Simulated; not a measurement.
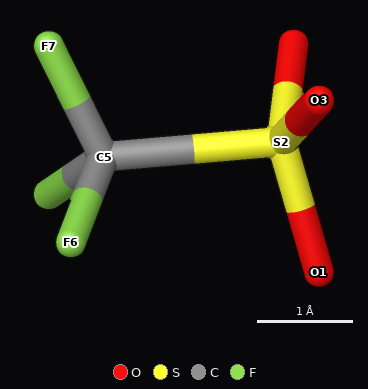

Figure 1. The structure as given in the input (stick view, seen at a tilt; atoms are numbered from 1 in the order of the input).

# Run report: CF$_{3}$O$_{3}$S (charge −1), single-point calculation

- system: CF$_{3}$O$_{3}$S, charge −1, SMILES [O-]S(=O)(=O)C(F)(F)F
- method: SVWN5/def2-SVP, RKS

The geometry was optimised with B3LYP/def2-SVP.

Input:
```yaml
crystal:
  periodic: [false, false, false]
  atoms:
    - {symbol: O, position_ang: [-0.469116, -1.824424, 0.547373]}
    - {symbol: S, position_ang: [0.523378, -0.869978, 0.007986]}
    - {symbol: O, position_ang: [1.653440, -0.544221, 0.904532]}
    - {symbol: O, position_ang: [0.865924, -1.039350, -1.420625]}
    - {symbol: C, position_ang: [-0.447996, 0.744682, -0.006838]}
    - {symbol: F, position_ang: [-0.865057, 1.094963, 1.226093]}
    - {symbol: F, position_ang: [0.287008, 1.772427, -0.476150]}
    - {symbol: F, position_ang: [-1.547582, 0.665931, -0.782372]}
basis:
  gaussian:
    orbitals: def2-SVP
hamiltonian:
  xc: {name: SVWN5}
total_charge: -1
```

Run on 8 threads of Arm Neoverse V2, 24 GiB of memory available, shared host.

Launch command:
```bash
dft run run.yaml --threads 8 --pin off --max-ram 17400MiB --events-out events.jsonl --progress --plain --runs-dir runs
```

Output:
```
Functional definition: SVWN5
  name "SVWN5"
  exchange = slater_x
  correlation = vwn5_c
1236 factors; their error is unknown
mean field evaluation 1: about -25996.6917 eV, gradient 8.4e1 eV
mean field evaluation 2: about -25912.4235 eV, gradient 2.3e2 eV
mean field evaluation 4: about -26009.0045 eV, gradient 1.2e1 eV
mean field evaluation 8: about -26009.3221 eV, gradient 2.5e-1 eV
mean field evaluation 16: about -26009.2465 eV, gradient 2.6e-4 eV
mean field -26009.24650765 eV, -955.8221794556 hartree, gradient 1.0e-5 eV, S^2 0.000000; 0 other end points of the search recorded, 0 dependent functions left out
reference -26009.24652014 eV, -955.8221799145 hartree; 37, 37 occupied and 79, 79 virtual orbitals, 1236 factors
Total energy: -26009.24652014 eV, -955.8221799145 hartree
```

Summary:

| quantity | value |
| --- | --- |
| outcome | converged |
| total energy | −955.822180 hartree |
| basis functions | 116 |
| SCF solution under orbital rotations | stable |
| peak memory | 0.16 GiB |

The run behind this (8 atoms in its input) took 0.36 s of wall time on 8 threads of Arm Neoverse V2. The machine was shared with other jobs. The program was a development build.
